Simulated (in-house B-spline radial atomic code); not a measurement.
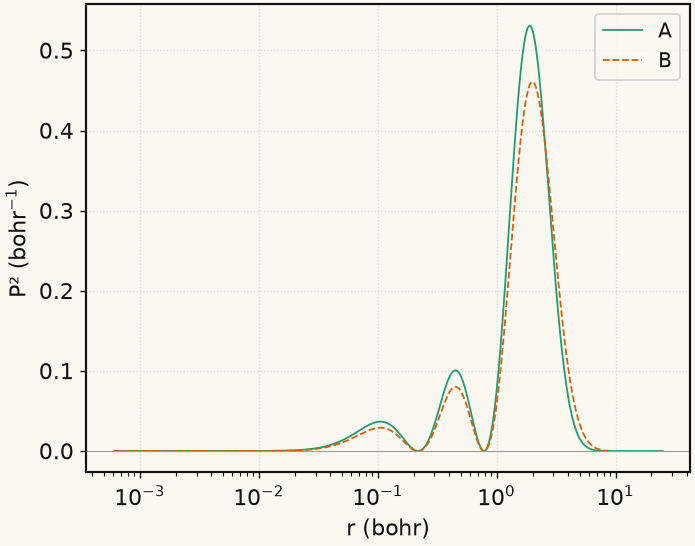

A free As atom was computed in two configurations: [Ar] 3d10 4s1 4p3 4d1 (high spin); [Ar] 3d10 4s2 4p3 (high spin). Computed with an in-house B-spline radial code: non-relativistic PBE, spin-polarised, spherical fractional occupations, point nucleus, basis-set limit.

The plot shows P² of the 4p up orbital in both runs.

Q: Which curve belongs to which run?

Answer: A is [Ar] 3d10 4s1 4p3 4d1 (high spin) (⟨r⟩ = 2.28 bohr, eigenvalue −10.7 eV); B is [Ar] 3d10 4s2 4p3 (high spin) (⟨r⟩ = 2.52 bohr, eigenvalue −5.96 eV). The orbital is smaller where the other electrons screen the nucleus less.

Of two timed runs behind this, the shorter took 0.19 s of wall time and the longer 0.41 s, on one thread (processor not recorded).
